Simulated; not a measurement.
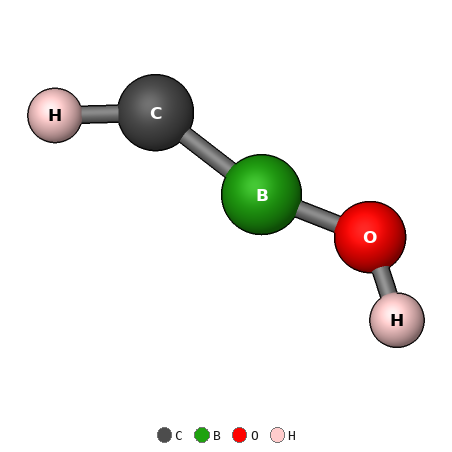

The species has charge +1 and is a spin singlet. Computed geometry: PBE0-D4/def2-TZVP optimisation. No frequency run is at hand to confirm it as a minimum. Level of theory: RKS PBE0-D4/def2-TZVPP.

Predict the main results.

The species is CH₂BO⁺.
- HOMO energy (Kohn–Sham orbital): −14.41 eV
- LUMO energy (Kohn–Sham orbital): −11.88 eV
- HOMO–LUMO gap: 2.53 eV

Time and hardware: the PBE0-D4/def2-TZVPP run behind this (5 atoms in its input) took 1.3 s (wall time) on 2 threads of Arm Neoverse V1. The host was shared, so the time is rough. The program was a development build.
